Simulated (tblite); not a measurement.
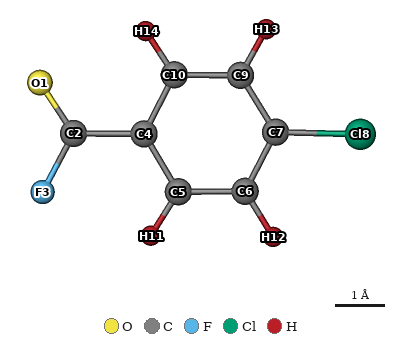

C7H4ClFO, before the relaxation. The picture is a ball-and-stick view, seen face on.

Method: tblite, GFN2-xTB geometry optimisation, gas phase.

```xyz
14

O     2.8770    1.3683   -0.3519
C     2.3095    0.2528   -0.2264
F     3.0876   -0.8795   -0.1902
C     0.8666    0.0914   -0.0902
C     0.3073   -1.1681    0.0705
C    -1.0640   -1.3037    0.1866
C    -1.8308   -0.1568    0.1616
Cl   -3.5602   -0.3844    0.3340
C    -1.2495    1.0823    0.0206
C     0.1065    1.2372   -0.1033
H     0.9767   -2.0088    0.0703
H    -1.5267   -2.2981    0.3075
H    -1.8859    1.9727    0.0134
H     0.5852    2.1944   -0.2247
```

**Predict the outcome.**

O1 moves most after the best rigid fit: 0.095 Å. Largest moves by element: O 0.095 Å, F 0.060 Å, H 0.056 Å, C 0.053 Å, Cl 0.047 Å. Among the contacts that change: O1–C2 1.258 → 1.184 Å, C7–Cl8 1.753 → 1.720 Å, C6–H12 1.103 → 1.079 Å, C4–C10 1.375 → 1.398 Å. Among the angles between lasting bonds that change: F3–C2–C4 117.8° → 112.2°, O1–C2–C4 123.6° → 129.1°, C6–C7–Cl8 116.0° → 119.5°. After 26 geometry steps the energy has fallen by 7.44 kcal/mol. Cost: 0.19 s on 1 thread of Arm Neoverse V1, on a shared host.

Final geometry:

```xyz
14

O     2.9473    1.3045   -0.3570
C     2.3408    0.2958   -0.2246
F     3.0286   -0.8873   -0.1888
C     0.8984    0.0994   -0.0861
C     0.3329   -1.1681    0.0601
C    -1.0346   -1.3035    0.1878
C    -1.8405   -0.1715    0.1692
Cl   -3.5447   -0.3408    0.3286
C    -1.2896    1.0969    0.0240
C     0.0764    1.2295   -0.1034
H     0.9660   -2.0419    0.0733
H    -1.4807   -2.2789    0.3009
H    -1.9309    1.9636    0.0115
H     0.5299    2.2020   -0.2177
```

After the run, drawn alike:

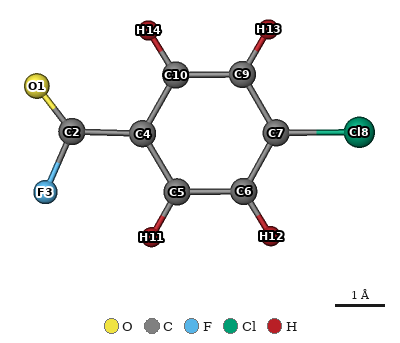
